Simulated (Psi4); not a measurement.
**Single-point calculation of CsI (charge +1)**

- system: CsI, charge +1, multiplicity 2
- method: MP2/def2-TZVPPD, UHF, core potentials def2 (Psi4 1.11)

The geometry is that of the parent species in another charge or spin state.

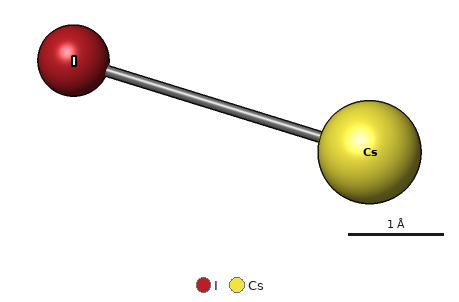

*The input geometry (ball-and-stick view, seen at an oblique angle). Sticks mark near contacts.*

Bond lengths as drawn: Cs–I 3.32 Å.

Input (csi.inp)
```
memory 1600 mb

molecule system {
  1 2
  I      0.00000000     0.00000000     0.00000000
  Cs     0.00000000     0.00000000     6.26480493
  units bohr
  symmetry c1
}

set basis def2-TZVPPD
set reference uhf
set puream true
set scf_type df
set num_frozen_docc 4
set maxiter 150

energy('mp2')
```

Launch command:
```bash
psi4 -i csi.inp -o csi.out -n 1
```

Log
```
Psi4 1.11 release

   => Loading Basis Set <=

    Name: DEF2-TZVPPD
    Role: ORBITAL
    Keyword: BASIS

    !!!  WARNING: ECP capability is in beta. Please check occupations closely.  !!!

         ---------------------------------------------------------
                                   SCF
                              UHF Reference
                        1 Threads,   1525 MiB Core
         ---------------------------------------------------------

  ==> Geometry <==

    Molecular point group: c1
    Full point group: C_inf_v

    Geometry (in Bohr), charge = 1, multiplicity = 2:

       Center              X                  Y                   Z               Mass
    ------------   -----------------  -----------------  -----------------  -----------------
         I            0.000000000000     0.000000000000    -3.204753376221   126.904471900000
         CS           0.000000000000     0.000000000000     3.060051553779   132.905451961000

  Running in c1 symmetry.

  Rotational constants: A = ************  B =      0.02363  C =      0.02363 [cm^-1]
  Rotational constants: A = ************  B =    708.33033  C =    708.33033 [MHz]
  Nuclear repulsion =   35.914925127604889

  Charge       = 1
  Multiplicity = 2
  Electrons    = 33
  Nalpha       = 17
  Nbeta        = 16

  ==> Algorithm <==

  SCF Algorithm Type is DF.
  DIIS enabled.
  MOM disabled.
  Fractional occupation disabled.
  Guess Type is SAD.
  Energy threshold   = 1.00e-08
  Density threshold  = 1.00e-08
  Integral threshold = 1.00e-12

  ==> Primary Basis <==

  Basis Set: DEF2-TZVPPD
    Blend: DEF2-TZVPPD
    Number of shells: 32
    Number of basis functions: 98
    Number of Cartesian functions: 114
    Spherical Harmonics?: true
    Max angular momentum: 3

  Core potential: DEF2-TZVPPD
    Number of shells: 8
    Number of ECP primitives: 39
    Number of ECP core electrons: 74
    Max angular momentum: 3

   => Loading Basis Set <=

    Name: (DEF2-TZVPPD AUX)
    Role: JKFIT
    Keyword: DF_BASIS_SCF

  ==> Integral Setup <==

  DFHelper Memory: AOs need 0.028 GiB; user supplied 1.118 GiB.
  SCF_SUBTYPE=INCORE selected. In-core MEM_DF algorithm will be used.
  Using in-core AOs.

  ==> MemDFJK: Density-Fitted J/K Matrices <==

    J tasked:                   Yes
    K tasked:                   Yes
    wK tasked:                   No
    Memory [MiB]:              1144
    Algorithm:                 Core
    Schwarz Cutoff:           1E-12
    Mask sparsity (%):       0.3540
    Fitting Condition:        1E-10

   => Auxiliary Basis Set <=

  Basis Set: (DEF2-TZVPPD AUX)
    Blend: DEF2-UNIVERSAL-JKFIT
    Number of shells: 80
    Number of basis functions: 348
    Number of Cartesian functions: 480
    Spherical Harmonics?: true
    Max angular momentum: 5

  Minimum eigenvalue in the overlap matrix is 2.4763058377E-03.
  Reciprocal condition number of the overlap matrix is 5.3640750168E-04.
    Using symmetric orthogonalization.

  ==> Pre-Iterations <==

  SCF Guess: Superposition of Atomic Densities via on-the-fly atomic UHF (no occupation information).

   -------------------------
    Irrep   Nso     Nmo
   -------------------------
     A         98      98
   -------------------------
    Total      98      98
   -------------------------

  ==> Iterations <==

                           Total Energy        Delta E     RMS |[F,P]|

   @DF-UHF iter SAD:  -313.42024553334312   -3.13420e+02   0.00000e+00
   @DF-UHF iter   1:  -316.19271110188453   -2.77247e+00   6.62651e-03 DIIS/ADIIS
   @DF-UHF iter   2:  -316.35375608047661   -1.61045e-01   3.11644e-03 DIIS/ADIIS
   @DF-UHF iter   3:  -316.37350350200762   -1.97474e-02   2.29683e-04 DIIS/ADIIS
   @DF-UHF iter   4:  -316.37396138682789   -4.57885e-04   7.60291e-05 DIIS
   @DF-UHF iter   5:  -316.37403131586353   -6.99290e-05   3.98608e-05 DIIS
   @DF-UHF iter   6:  -316.37405868994892   -2.73741e-05   2.45061e-05 DIIS
   @DF-UHF iter   7:  -316.37408957289102   -3.08829e-05   2.34302e-05 DIIS
   @DF-UHF iter   8:  -316.37411937524445   -2.98024e-05   2.31319e-05 DIIS
   @DF-UHF iter   9:  -316.37424047922821   -1.21104e-04   2.19535e-05 DIIS
   @DF-UHF iter  10:  -316.37460832024055   -3.67841e-04   2.82997e-05 DIIS
   @DF-UHF iter  11:  -316.37459258702205    1.57332e-05   2.51400e-05 DIIS
   @DF-UHF iter  12:  -316.37484624595930   -2.53659e-04   1.28913e-04 DIIS/ADIIS
   @DF-UHF iter  13:  -316.37488686452497   -4.06186e-05   8.21420e-05 DIIS
   @DF-UHF iter  14:  -316.37496112817183   -7.42636e-05   6.79216e-05 DIIS
   @DF-UHF iter  15:  -316.37501412496999   -5.29968e-05   5.66442e-05 DIIS
   @DF-UHF iter  16:  -316.37503944832753   -2.53234e-05   3.00148e-05 DIIS
   @DF-UHF iter  17:  -316.37504775559592   -8.30727e-06   8.57865e-06 DIIS
   @DF-UHF iter  18:  -316.37504841553096   -6.59935e-07   2.87454e-06 DIIS
   @DF-UHF iter  19:  -316.37504848462424   -6.90933e-08   6.60145e-07 DIIS
   @DF-UHF iter  20:  -316.37504848874943   -4.12518e-09   1.47125e-07 DIIS
   @DF-UHF iter  21:  -316.37504848903478   -2.85354e-10   5.60593e-08 DIIS
   @DF-UHF iter  22:  -316.37504848907912   -4.43379e-11   9.16494e-09 DIIS
  Energy and wave function converged.

  ==> Post-Iterations <==

   @Spin Contamination Metric:   9.776882963E-03
   @S^2 Expected:                7.500000000E-01
   @S^2 Observed:                7.597768830E-01
   @S   Expected:                5.000000000E-01
   @S   Observed:                5.000000000E-01

    Orbital Energies [Eh]
    ---------------------

    Alpha Occupied:

       1A     -7.917703     2A     -5.780185     3A     -5.758268
       4A     -5.757889     5A     -2.470634     6A     -2.464886
       7A     -2.464416     8A     -2.447067     9A     -2.446957
      10A     -1.478701    11A     -1.083918    12A     -0.845619
      13A     -0.842492    14A     -0.841569    15A     -0.613856
      16A     -0.557036    17A     -0.554047

    Alpha Virtual:

      18A     -0.114174    19A     -0.079003    20A     -0.077095
      21A     -0.075575    22A     -0.060483    23A     -0.060343
      24A     -0.053393    25A     -0.049778    26A     -0.048329
      27A     -0.037287    28A     -0.021539    29A     -0.017798
      30A     -0.015220    31A     -0.004032    32A     -0.002070
      33A     -0.001692    34A     -0.001382    35A     -0.000328
      36A      0.000208    37A      0.002449    38A      0.038354
      39A      0.041092    40A      0.050049    41A      0.082691
      42A      0.101768    43A      0.105427    44A      0.112632
      45A      0.219568    46A      0.240119    47A      0.282727
      48A      0.291365    49A      0.321744    50A      0.322623
      51A      0.323489    52A      0.333209    53A      0.333365
      54A      0.333368    55A      0.356122    56A      0.368951
      57A      0.404098    58A      0.451695    59A      0.456182
      60A      0.488219    61A      0.596249    62A      0.691933
      63A      0.917536    64A      0.922195    65A      0.930326
      66A      0.935399    67A      0.939642    68A      0.968289
      69A      0.999117    70A      1.109029    71A      1.109029
      72A      1.110442    73A      1.110444    74A      1.117859
      75A      1.119530    76A      1.144688    77A      1.271867
      78A      1.309240    79A      1.412396    80A      1.585206
      81A      1.586256    82A      1.611879    83A      1.641878
      84A      1.711596    85A      3.290302    86A      3.292386
      87A      3.296902    88A      3.301000    89A      3.304195
      90A      3.320980    91A      3.336268    92A      4.570965
      93A     19.931657    94A     35.054280    95A     35.066043
      96A     35.128984    97A     43.344536    98A    118.515401

    Beta Occupied:

       1A     -7.910100     2A     -5.759364     3A     -5.757291
       4A     -5.756837     5A     -2.458913     6A     -2.455898
       7A     -2.455478     8A     -2.446782     9A     -2.446680
      10A     -1.478733    11A     -0.996584    12A     -0.843230
      13A     -0.842013    14A     -0.841659    15A     -0.539946
      16A     -0.536342

    Beta Virtual:

      17A     -0.205216    18A     -0.113656    19A     -0.077492
      20A     -0.077039    21A     -0.074454    22A     -0.059763
      23A     -0.059697    24A     -0.049475    25A     -0.047603
      26A     -0.047321    27A     -0.037029    28A     -0.016936
      29A     -0.015875    30A     -0.015144    31A     -0.002024
      32A     -0.001325    33A     -0.001319    34A     -0.001171
      35A      0.000274    36A      0.002871    37A      0.006514
      38A      0.051524    39A      0.055586    40A      0.056619
      41A      0.087522    42A      0.107371    43A      0.113162
      44A      0.114690    45A      0.243101    46A      0.251828
      47A      0.288633    48A      0.294219    49A      0.333365
      50A      0.333368    51A      0.333693    52A      0.335032
      53A      0.365541    54A      0.365660    55A      0.370292
      56A      0.378474    57A      0.411800    58A      0.456561
      59A      0.457108    60A      0.490295    61A      0.604635
      62A      0.701895    63A      0.962302    64A      0.962620
      65A      0.963375    66A      0.963727    67A      0.966344
      68A      0.968712    69A      1.005674    70A      1.109046
      71A      1.109046    72A      1.110468    73A      1.110468
      74A      1.119067    75A      1.119546    76A      1.147280
      77A      1.314631    78A      1.319196    79A      1.417569
      80A      1.620044    81A      1.620110    82A      1.644202
      83A      1.644894    84A      1.720171    85A      3.297673
      86A      3.299025    87A      3.302759    88A      3.305208
      89A      3.308481    90A      3.320929    91A      3.337045
      92A      4.581543    93A     19.931657    94A     35.064669
      95A     35.066574    96A     35.129480    97A     43.347296
      98A    118.515664

    Final Occupation by Irrep:
              A
    DOCC [    16 ]
    SOCC [     1 ]
    NA   [    17 ]
    NB   [    16 ]

  @DF-UHF Final Energy:  -316.37504848907912

   => Energetics <=

    Nuclear Repulsion Energy =             35.9149251276048886
    One-Electron Energy =                -616.7288550396501705
    Two-Electron Energy =                 264.4388814229661762
    Total Energy =                       -316.3750484890791199

  UHF NO Occupations:
  HONO-2 :   15  A 1.9994518
  HONO-1 :   16  A 1.9962363
  HONO-0 :   17  A 1.0000000
  LUNO+0 :   18  A 0.0037637
  LUNO+1 :   19  A 0.0005482
  LUNO+2 :   20  A 0.0005236
  LUNO+3 :   21  A 0.0000272

Computation Completed

Properties will be evaluated at   0.000000,   0.000000,   0.000000 [a0]

Properties computed using the SCF density matrix

 Multipole Moments:

 ------------------------------------------------------------------------------------
     Multipole            Electronic (a.u.)      Nuclear  (a.u.)        Total (a.u.)
 ------------------------------------------------------------------------------------

 L = 1.  Multiply by 2.5417464519 to convert [e a0] to [Debye]
 Dipole X            :          0.0000010            0.0000000            0.0000010
 Dipole Y            :          0.0000002            0.0000000            0.0000002
 Dipole Z            :         54.9086182          -52.5783704            2.3302478
 Magnitude           :                                                    2.3302478

 ------------------------------------------------------------------------------------

	total time  =          4 seconds =       0.07 minutes

  //>>>>>>>>>>>>>>>>>>>>>>>>>>>>>>>>>>>//
  //               DFMP2               //
  //<<<<<<<<<<<<<<<<<<<<<<<<<<<<<<<<<<<//

   => Loading Basis Set <=

    Name: (DEF2-TZVPPD AUX)
    Role: RIFIT
    Keyword: DF_BASIS_MP2

	 --------------------------------------------------------
	                          DF-MP2
	      2nd-Order Density-Fitted Moller-Plesset Theory
	              UMP2 Wavefunction,   1 Threads

	 --------------------------------------------------------

	 --------------------------------------------------------
	                 NBF =    98, NAUX =   318
	 --------------------------------------------------------
	   CLASS    FOCC     OCC    AOCC    AVIR     VIR    FVIR
	   ALPHA       4      17      13      81      81       0
	    BETA       4      16      12      82      82       0
	 --------------------------------------------------------

	-----------------------------------------------------------
	 ==================> DF-MP2 Energies <====================
	-----------------------------------------------------------
	 Reference Energy          =    -316.3750484890791199 [Eh]
	 Singles Energy            =      -0.0000000000000000 [Eh]
	 Same-Spin Energy          =      -0.2092924195285032 [Eh]
	 Opposite-Spin Energy      =      -0.3967305760699090 [Eh]
	 Correlation Energy        =      -0.6060229955984122 [Eh]
	 Total Energy              =    -316.9810714846775568 [Eh]
	-----------------------------------------------------------
	 ================> DF-SCS-MP2 Energies <==================
	-----------------------------------------------------------
	 SCS Same-Spin Scale       =       0.3333333333333333 [-]
	 SCS Opposite-Spin Scale   =       1.2000000000000000 [-]
	 SCS Same-Spin Energy      =      -0.0697641398428344 [Eh]
	 SCS Opposite-Spin Energy  =      -0.4760766912838908 [Eh]
	 SCS Correlation Energy    =      -0.5458408311267252 [Eh]
	 SCS Total Energy          =    -316.9208893202058448 [Eh]
	-----------------------------------------------------------

	total time  =          1 seconds =       0.02 minutes

    Psi4 run time: 0:00:04.65
```

Key numbers

```csv
quantity,value
outcome,converged
total energy,−316.981071 hartree
SCF energy,−316.375048 hartree
MP2 energy,−316.981071 hartree
correlation energy,−0.606023 hartree
basis functions,98
⟨S²⟩,0.760
hardware,"1 thread of AMD EPYC (Zen 3), 64 GiB of memory available, shared host"
wall time,6.3 s
peak memory,0.21 GiB
```
